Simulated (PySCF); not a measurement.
**C₄H₂F₃NO: runs on many settings**

Aim: see how C₄H₂F₃NO (`NC(=O)C#CC(F)(F)F`) answers to the choice of functional, basis, grid and SCF options.

The runs use PySCF 2.14.0, with density-fitted response routines of our own; the level of theory stands in each step. All values are computed, except where a source is named. Atoms count from 0, in the outputs and in this text.

1 further run of the same task is left out (for a known fault of the program). Runs told in other sessions of the task aren't counted.

### Step 1. Starting geometry

11 atoms, charge 0, multiplicity 1; geometry from: GFN2-xTB.

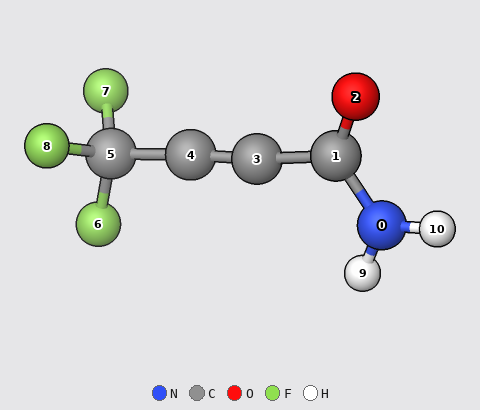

The starting geometry (nitrogen blue, carbon grey, oxygen red, fluorine green, hydrogen white), atoms numbered; sticks join atoms by distance.

### Step 2. Shielding tensors: PBE0/pcSseg-1

What the job is given:

```
{"job": {"kind": "nmr", "xc": "PBE0", "basis": "pcSseg-1"}, "charge": 0, "multiplicity": 1}
N     -2.431818     0.313104    -0.319264
C     -1.539518    -0.695074    -0.412366
O     -1.785392    -1.807040    -0.804301
C     -0.199015    -0.305528     0.018711
C      0.936759    -0.097803     0.350544
C      2.298873     0.220708     0.766756
F      2.402929     1.497418     1.174731
F      3.180248     0.059522    -0.227875
F      2.706524    -0.545762     1.785822
H     -2.178779     1.224806     0.018376
H     -3.385385     0.138320    -0.592168
```

With the program's defaults for keys left out, this is: GIAO PBE0/pcSseg-1 NMR shielding, non-relativistic, gas phase.

Launch:

```sh
$ OMP_NUM_THREADS=1 python probes_run.py task.json out
```

The driver reads the jobs from task.json and runs them one after another.

Output:

```text
coarse grid: 10992 points
cycle   1  E = -582.0768860966  dE =  1.838e+00  |g| = 1.214e+00  |ddm| = 3.482e+00
cycle   2  E = -581.1897240148  dE =  8.872e-01  |g| = 2.440e+00  |ddm| = 3.823e+00
cycle   3  E = -582.3030003455  dE = -1.113e+00  |g| = 4.710e-01  |ddm| = 3.098e+00
cycle   4  E = -582.3465868921  dE = -4.359e-02  |g| = 1.091e-01  |ddm| = 4.635e-01
cycle   5  E = -582.3483491874  dE = -1.762e-03  |g| = 3.757e-02  |ddm| = 1.217e-01
cycle   6  E = -582.3486593903  dE = -3.102e-04  |g| = 1.230e-02  |ddm| = 4.907e-02
cycle   7  E = -582.3486831986  dE = -2.381e-05  |g| = 7.341e-03  |ddm| = 1.077e-02
cycle   8  E = -582.3486941943  dE = -1.100e-05  |g| = 1.607e-03  |ddm| = 5.498e-03
cycle   9  E = -582.3486947766  dE = -5.822e-07  |g| = 4.752e-04  |ddm| = 1.858e-03
final grid: 112592 points
cycle  10  E = -582.4287751792  dE = -2.579e-05  |g| = 1.209e-02  |ddm| = 6.090e-02
cycle  11  E = -582.4286880656  dE =  8.711e-05  |g| = 2.469e-02  |ddm| = 3.102e-02
cycle  12  E = -582.4288016385  dE = -1.136e-04  |g| = 2.086e-03  |ddm| = 2.269e-02
cycle  13  E = -582.4288023863  dE = -7.478e-07  |g| = 3.138e-04  |ddm| = 1.796e-03
cycle  14  E = -582.4288023924  dE = -6.058e-09  |g| = 2.232e-04  |ddm| = 3.644e-04
cycle  15  E = -582.4288024019  dE = -9.506e-09  |g| = 9.720e-05  |ddm| = 1.944e-04
cycle  16  E = -582.4288024041  dE = -2.207e-09  |g| = 1.379e-05  |ddm| = 6.992e-05
cycle  17  E = -582.4288024041  dE = -3.774e-11  |g| = 3.528e-06  |ddm| = 1.463e-05
converged SCF energy = -582.4288024041

GIAO shielding tensors (ppm)
atom      isotropic    diamagn.    paramagn.     s11        s22        s33       span
  0 N      144.101     323.243    -179.142     40.663    151.842    239.798    199.135
  1 C       35.664     245.813    -210.150    -66.143     78.910     94.224    160.366
  2 O     -108.881     399.743    -508.624   -416.270   -233.430    323.057    739.327
  3 C      101.200     256.428    -155.228     12.677     32.042    258.881    246.204
  4 C      110.894     257.490    -146.596     33.640     37.659    261.384    227.744
  5 C       63.251     244.746    -181.495     54.281     67.453     68.018     13.737
  6 F      231.648     473.570    -241.922    142.887    209.758    342.299    199.412
  7 F      235.281     471.954    -236.673    146.900    221.682    337.260    190.360
  8 F      235.410     471.247    -235.837    146.995    221.946    337.291    190.296
  9 H       26.405      32.766      -6.361     22.128     25.605     31.482      9.355
 10 H       26.905      28.851      -1.947     22.406     23.156     35.152     12.745
```

Run time: 24 s. Hardware: 1 thread of Arm Neoverse V1, shared host; peak memory 0.84 GiB.

The references, computed at this level on geometries of the same kind, shield at (ppm): 1H TMS 31.72, 13C TMS 186.9, 19F CFCl3 170.9, 15N NH3 267.7, 17O H2O 336.1. Their shielding less the atom's gives the shift. The references are single molecules in the gas phase, so shifts against H2O, NH3, PH3, H3PO4 or CFCl3 are not on the usual liquid scales and can be off by tens of ppm. Atoms listed in one row are averaged.

| atoms | environment | σ (ppm) | δ (ppm) | δ scaled to CDCl3 |
| --- | --- | --- | --- | --- |
| C1 | amide carbonyl carbon | 35.7 | 151.3 | 145.7 |
| C5 | CF3 carbon | 63.3 | 123.7 | 118.8 |
| C3 | alkyne carbon | 101.2 | 85.7 | 81.8 |
| C4 | alkyne carbon | 110.9 | 76.0 | 72.3 |
| H9 | hydrogen on an amide-type nitrogen | 26.40 | 5.31 | – |
| H10 | hydrogen on an amide-type nitrogen | 26.90 | 4.81 | – |
| N0 | amide-type nitrogen | 144.1 | 123.6 | – |
| O2 | amide-type carbonyl oxygen | -108.9 | 445.0 | – |
| F6, F7, F8 | fluorine of a CF3 group | 234.1 | -63.2 | – |

The scaled column applies a straight-line fit of computed shieldings to shifts measured in CDCl3; 19F shifts take a fit of their own (root-mean-square error 0.16 ppm for H, 1.9 ppm for C).

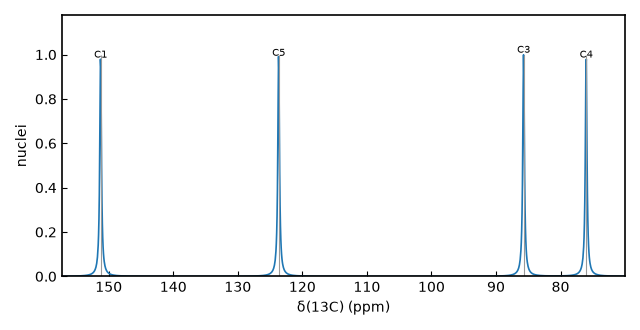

13C lines at the computed shifts, without couplings. Lines are broadened to a width of 0.30 ppm (Lorentzian).

The run also stored atomic charges by several schemes (e):

| atoms | Mulliken | IAO | Hirshfeld | ESP fit |
| --- | --- | --- | --- | --- |
| N0 | -0.38 | -0.49 | -0.16 | -0.96 |
| C1 | 0.36 | 0.44 | 0.19 | 0.90 |
| O2 | -0.37 | -0.45 | -0.27 | -0.54 |
| C3 | 0.04 | -0.03 | -0.01 | -0.26 |
| C4 | -0.14 | -0.07 | -0.06 | -0.07 |
| C5 | 0.85 | 0.81 | 0.27 | 0.64 |
| F6, F7, F8 | -0.26 | -0.27 | -0.09 | -0.19 |

ESP fit charges:

| atom | value (e) |
| --- | --- |
| N0 | -0.96 |
| C1 | 0.90 |
| O2 | -0.54 |
| C3 | -0.26 |
| C4 | -0.07 |
| C5 | 0.64 |
| F6 | -0.20 |
| F7 | -0.18 |
| F8 | -0.18 |
| H9 | 0.44 |
| H10 | 0.42 |

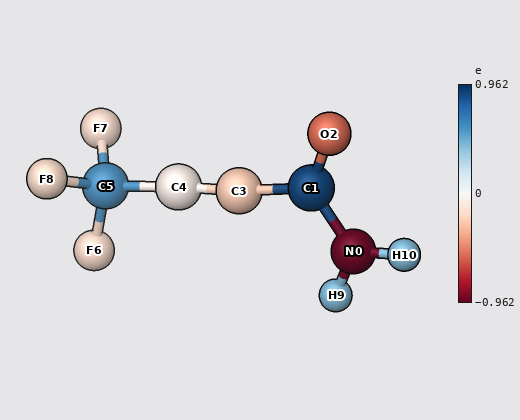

ESP fit charges, as colours on the atoms.

Mayer bond orders: N0–C1 1.24, C1–O2 1.95, C1–C3 0.97, C3–C4 2.19, C4–C5 1.13, C5–F6 0.98, C5–F7 0.98, C5–F8 0.98.

Orbitals, density, ELF and potential are computed afterwards from the orbital file.

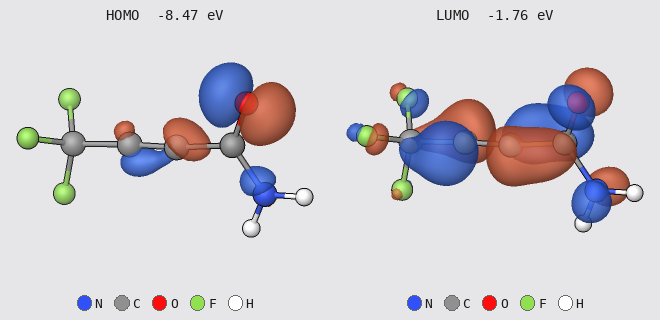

PBE0/pcSseg-1 orbitals near the gap, drawn at the value that encloses 70 % of each; the two colours are the two signs.

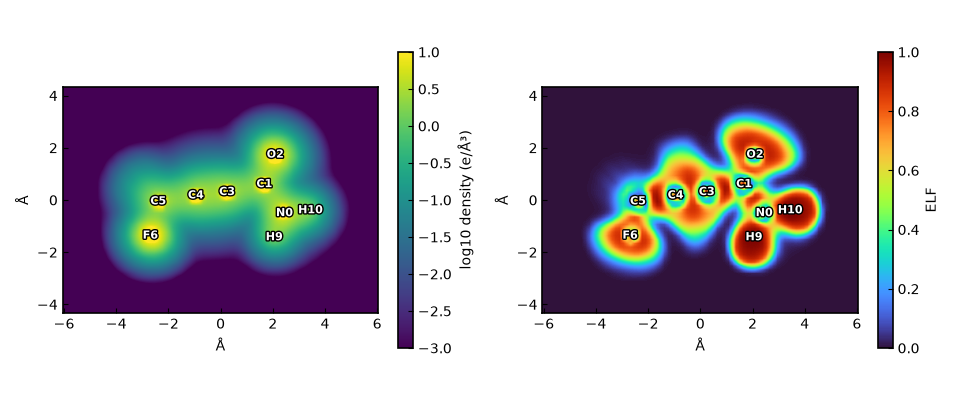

Density (left) and ELF (right) in a plane through or near 9 of the atoms.

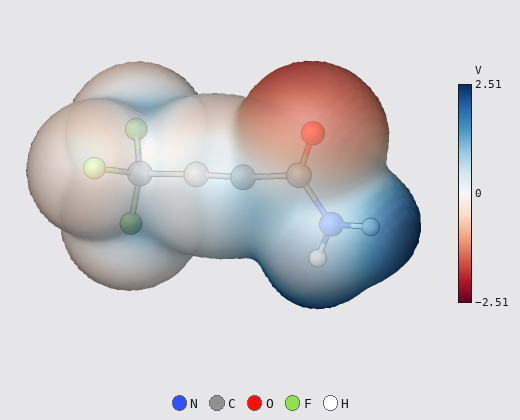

The potential that a unit positive charge feels on the 0.002 e/bohr³ surface, from -1.60 V near O2 to 2.51 V near H9.

### Step 3. Ultraviolet spectrum: PBE0/def2-SVPD

Same as in step 2 but for these lines:

```diff
@@ -1,2 +1,2 @@
-{"job": {"kind": "nmr", "xc": "PBE0", "basis": "pcSseg-1"}, "charge": 0, "multiplicity": 1}
+{"job": {"kind": "uv", "xc": "PBE0", "basis": "def2-SVPD", "nstates": 6, "ntriplets": 2}, "charge": 0, "multiplicity": 1}
 N     -2.431818     0.313104    -0.319264
```

Method: TDDFT PBE0/def2-SVPD, vertical, gas phase, core orbitals frozen in the response.

Output:

```text
coarse grid: 10992 points
cycle   1  E = -581.7391568675  dE =  1.772e+00  |g| = 1.153e+00  |ddm| = 5.781e+00
cycle   2  E = -580.8680691762  dE =  8.711e-01  |g| = 2.364e+00  |ddm| = 4.673e+00
cycle   3  E = -581.9548726866  dE = -1.087e+00  |g| = 4.487e-01  |ddm| = 3.560e+00
cycle   4  E = -581.9960255269  dE = -4.115e-02  |g| = 1.061e-01  |ddm| = 6.977e-01
cycle   5  E = -581.9978224270  dE = -1.797e-03  |g| = 3.844e-02  |ddm| = 1.704e-01
cycle   6  E = -581.9981545517  dE = -3.321e-04  |g| = 1.273e-02  |ddm| = 8.882e-02
cycle   7  E = -581.9981822095  dE = -2.766e-05  |g| = 7.453e-03  |ddm| = 2.111e-02
cycle   8  E = -581.9981941114  dE = -1.190e-05  |g| = 1.425e-03  |ddm| = 1.164e-02
cycle   9  E = -581.9981945727  dE = -4.613e-07  |g| = 4.368e-04  |ddm| = 3.225e-03
final grid: 112592 points
cycle  10  E = -582.0784278069  dE = -1.843e-05  |g| = 1.158e-02  |ddm| = 1.179e-01
cycle  11  E = -582.0783460032  dE =  8.180e-05  |g| = 2.346e-02  |ddm| = 3.926e-02
cycle  12  E = -582.0784530690  dE = -1.071e-04  |g| = 2.169e-03  |ddm| = 2.567e-02
cycle  13  E = -582.0784539325  dE = -8.635e-07  |g| = 2.529e-04  |ddm| = 2.587e-03
cycle  14  E = -582.0784539377  dE = -5.268e-09  |g| = 1.812e-04  |ddm| = 6.401e-04
cycle  15  E = -582.0784539440  dE = -6.233e-09  |g| = 8.560e-05  |ddm| = 3.491e-04
cycle  16  E = -582.0784539458  dE = -1.790e-09  |g| = 1.224e-05  |ddm| = 1.308e-04
cycle  17  E = -582.0784539458  dE = -3.331e-11  |g| = 3.398e-06  |ddm| = 3.128e-05
converged SCF energy = -582.0784539458

Static polarisability (au): isotropic 62.656, principal 42.412 57.455 88.102

Singlet excitations
state   eV       nm        f      main configurations
  1   4.7408    261.5   0.00000   H->L 0.98
  2   5.8622    211.5   0.00015   H-3->L 0.96
  3   6.0549    204.8   0.02072   H->L+1 0.34, H-2->L 0.32, H-1->L 0.29
  4   6.2044    199.8   0.09371   H-1->L 0.59, H-2->L 0.29, H-3->L+1 0.09
  5   6.7231    184.4   0.00081   H-2->L+1 0.96
  6   6.9047    179.6   0.00269   H-1->L+1 0.99

Triplet excitations (Tamm-Dancoff, eV): 4.2854 4.5295
```

Run time: 38 s. Hardware: 1 thread of Arm Neoverse V1, shared host; peak memory 0.89 GiB.

Frontier orbitals and where they lie:

| orbital | eV | atoms |
| --- | --- | --- |
| HOMO−3 | -9.77 | C3 37 %, C4 36 %, O2 8 % |
| HOMO−2 | -9.54 | C4 39 %, C3 37 %, O2 6 % |
| HOMO−1 | -8.86 | N0 48 %, O2 34 %, C1 11 % |
| HOMO | -8.55 | O2 68 %, C3 9 %, C1 9 % |
| LUMO | -1.91 | C4 22 %, C3 20 %, C1 19 % |
| LUMO+1 | -0.68 | C3 30 %, C4 30 %, C5 9 % |
| LUMO+2 | 0.29 | H9 21 %, C3 17 %, N0 14 % |

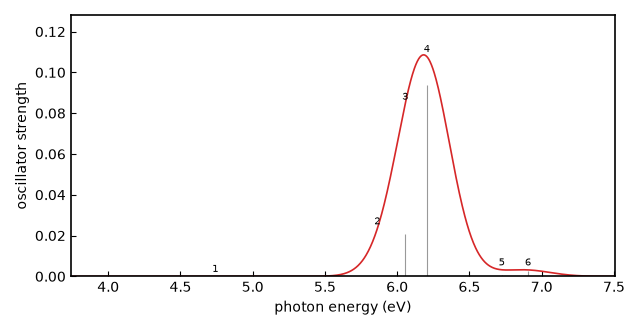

Absorption spectrum from the 6 singlet states computed; above the last one it falls off for lack of states. Lines are broadened to a width of 0.40 eV (Gaussian).

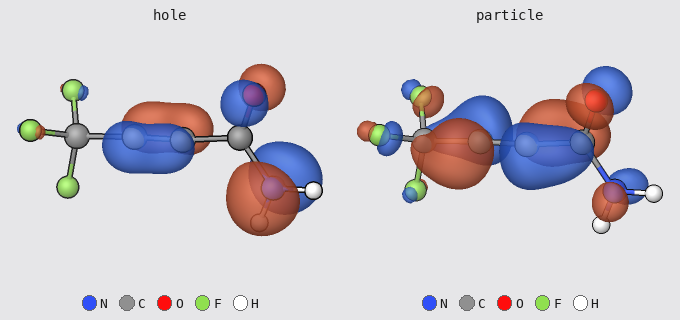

Leading natural transition orbitals of singlet state 4: the electron leaves the hole (left) for the particle orbital (right).

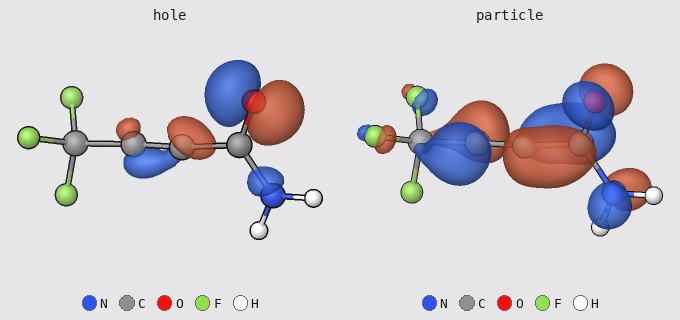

Leading natural transition orbitals of singlet state 1: the electron leaves the hole (left) for the particle orbital (right).

Further results of this job:

| property | computed |
| --- | --- |
| dipole moment (D) | 4.19 |
| polarisability (Å³) | 9.28 |
| HOMO–LUMO gap (eV) | 6.64 |
| −ε(HOMO) (eV) | 8.55 |

### Step 4. Indirect couplings: HCTH407/cc-pVDZ

Same as in step 3 but for these lines:

```diff
@@ -1,2 +1,2 @@
-{"job": {"kind": "uv", "xc": "PBE0", "basis": "def2-SVPD", "nstates": 6, "ntriplets": 2}, "charge": 0, "multiplicity": 1}
+{"job": {"kind": "j", "xc": "HCTH407", "basis": "cc-pVDZ"}, "charge": 0, "multiplicity": 1}
 N     -2.431818     0.313104    -0.319264
```

Method: HCTH407/cc-pVDZ indirect spin-spin coupling, non-relativistic, gas phase.

Output:

```text
coarse grid: 10992 points
cycle   1  E = -582.6306397376  dE =  1.744e+00  |g| = 1.349e+00  |ddm| = 7.602e+00
cycle   2  E = -579.5341111016  dE =  3.097e+00  |g| = 3.575e+00  |ddm| = 9.404e+00
cycle   3  E = -582.6982775042  dE = -3.164e+00  |g| = 1.047e+00  |ddm| = 8.029e+00
cycle   4  E = -582.9599319445  dE = -2.617e-01  |g| = 2.107e-01  |ddm| = 1.726e+00
cycle   5  E = -582.9385284571  dE =  2.140e-02  |g| = 3.630e-01  |ddm| = 9.018e-01
cycle   6  E = -582.9690051643  dE = -3.048e-02  |g| = 9.235e-02  |ddm| = 5.364e-01
cycle   7  E = -582.9709990883  dE = -1.994e-03  |g| = 2.373e-02  |ddm| = 1.753e-01
cycle   8  E = -582.9711263169  dE = -1.272e-04  |g| = 6.689e-03  |ddm| = 3.926e-02
cycle   9  E = -582.9711366849  dE = -1.037e-05  |g| = 1.544e-03  |ddm| = 1.183e-02
cycle  10  E = -582.9711370255  dE = -3.407e-07  |g| = 1.067e-03  |ddm| = 3.412e-03
final grid: 112592 points
cycle  11  E = -582.9736565081  dE = -6.932e-05  |g| = 1.067e-02  |ddm| = 1.459e-01
cycle  12  E = -582.9735709249  dE =  8.558e-05  |g| = 2.322e-02  |ddm| = 4.396e-02
cycle  13  E = -582.9736666749  dE = -9.575e-05  |g| = 6.605e-03  |ddm| = 3.829e-02
cycle  14  E = -582.9736759154  dE = -9.241e-06  |g| = 7.653e-04  |ddm| = 1.044e-02
cycle  15  E = -582.9736760452  dE = -1.298e-07  |g| = 1.583e-04  |ddm| = 1.869e-03
cycle  16  E = -582.9736760484  dE = -3.234e-09  |g| = 9.618e-05  |ddm| = 3.879e-04
cycle  17  E = -582.9736760504  dE = -1.955e-09  |g| = 3.732e-05  |ddm| = 1.583e-04
cycle  18  E = -582.9736760507  dE = -3.379e-10  |g| = 9.894e-06  |ddm| = 5.869e-05
converged SCF energy = -582.9736760507

Indirect spin-spin couplings (Hz)
  i      j    bonds     total        FC       PSO       DSO        SD
  0 N    6 F    5      0.176    -0.005     0.157     0.021     0.003
  0 N    7 F    5      0.215     0.165    -0.077     0.055     0.071
  0 N    8 F    5      0.218     0.168    -0.076     0.055     0.071
  0 N    9 H    1    -81.793   -79.476    -1.980    -0.337         -
  0 N   10 H    1    -83.549   -81.289    -1.928    -0.332         -
  1 C    6 F    4     -2.143    -2.070    -0.009    -0.084     0.019
  1 C    7 F    4     -1.734    -1.693    -0.050    -0.082     0.091
  1 C    8 F    4     -1.725    -1.685    -0.050    -0.082     0.092
  1 C    9 H    2      4.484     5.590    -0.587    -0.520         -
  1 C   10 H    2      1.061     2.239    -0.694    -0.483         -
  2 O    6 F    5     -2.503    -0.590    -1.318     0.102    -0.697
  2 O    9 H    3      1.300    -0.381     1.216     0.465         -
  2 O   10 H    3      2.304     0.642     1.556     0.106         -
  3 C    6 F    3      6.349     9.022    -0.724    -0.192    -1.756
  3 C    7 F    3      6.213     7.834     0.157    -0.214    -1.565
  3 C    8 F    3      6.265     7.865     0.174    -0.215    -1.559
  3 C    9 H    3     -0.092    -0.303    -0.015     0.226         -
  3 C   10 H    3      7.578     7.773     0.395    -0.590         -
  4 C    6 F    2     44.588    42.835     0.148     0.123     1.482
  4 C    7 F    2     42.646    41.236    -0.146     0.118     1.437
  4 C    8 F    2     42.675    41.265    -0.146     0.118     1.438
  4 C    9 H    4     -0.270    -0.242    -0.022    -0.006         -
  4 C   10 H    4      0.878     0.899     0.402    -0.423         -
  5 C    6 F    1   -262.619  -240.724   -29.288     1.473     5.920
  5 C    7 F    1   -267.521  -244.264   -30.355     1.472     5.626
  5 C    8 F    1   -267.713  -244.462   -30.349     1.472     5.625
  6 F    7 F    2    123.594    89.863   -15.597    -0.295    49.623
  6 F    8 F    2    123.417    89.515   -15.425    -0.295    49.622
  6 F    9 H    6      0.194     0.259    -0.359     0.356    -0.062
  6 F   10 H    6      0.529     0.756     0.454    -0.712     0.031
  7 F    8 F    2    129.550    88.133    -8.491    -0.323    50.231
  7 F   10 H    6     -0.303    -0.172     0.559    -0.808     0.119
  8 F   10 H    6     -0.303    -0.172     0.558    -0.807     0.119
  9 H   10 H    2     -0.851     0.058     4.995    -5.904         -
```

Run time: 24 s. Hardware: 1 thread of Arm Neoverse V1, shared host; peak memory 0.53 GiB.

The basis is not made for couplings: without tight functions at the nuclei these values are rough.

Beyond four bonds or across contacts, the largest of 1 Hz or more: O2–F6 -2.5 Hz.

Couplings of 1 Hz or more over one to four bonds, nine at most for each number, with means over like pairs (isotopes 13C, 19F, 1H, 15N, 17O):

| pair | bonds | J (Hz) | Fermi contact (Hz) | dihedral (°) |
| --- | --- | --- | --- | --- |
| C5–F6 | 1 | -266.0 | -243.2 | – |
| N0–H10 | 1 | -83.5 | -81.3 | – |
| N0–H9 | 1 | -81.8 | -79.5 | – |
| F6–F7 | 2 | 125.5 | 89.2 | – |
| C4–F6 | 2 | 43.3 | 41.8 | – |
| C1–H9 | 2 | 4.5 | 5.6 | – |
| C1–H10 | 2 | 1.1 | 2.2 | – |
| C3–H10 | 3 | 7.6 | 7.8 | -180 |
| C3–F6 | 3 | 6.3 | 8.2 | – |
| O2–H10 | 3 | 2.3 | 0.6 | 0 |
| O2–H9 | 3 | 1.3 | -0.4 | 180 |
| C1–F6 | 4 | -1.9 | -1.8 | – |

The spin-dipole term was solved for some atoms only; pairs without it lack that part.

The response was solved for the nuclei of F, H alone, so couplings that need other nuclei can be missing.

Quadrupole couplings from the field gradients of the same density:

| atom | isotope | eQq/h (MHz) | η |
| --- | --- | --- | --- |
| O2 | 17O | 8.883 | 0.20 |
| N0 | 14N | -4.558 | 0.06 |

Shifts (PBE0/pcSseg-1, scaled to CDCl3 for protons on carbon, raw for the others) and these couplings together give the proton spectrum at 400 MHz below.

1H NMR δ 5.31 (br, 1H), 4.81 (br, 1H).

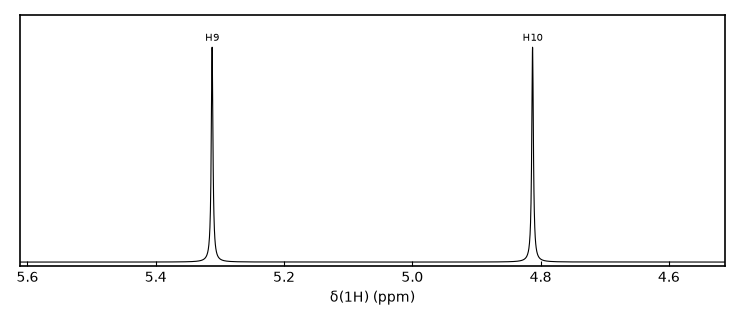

Simulated proton spectrum at 400 MHz, by exact diagonalisation of each spin system; lines 1.2 Hz wide, exchangeable protons uncoupled.

(Continued in part 2 of 2.)
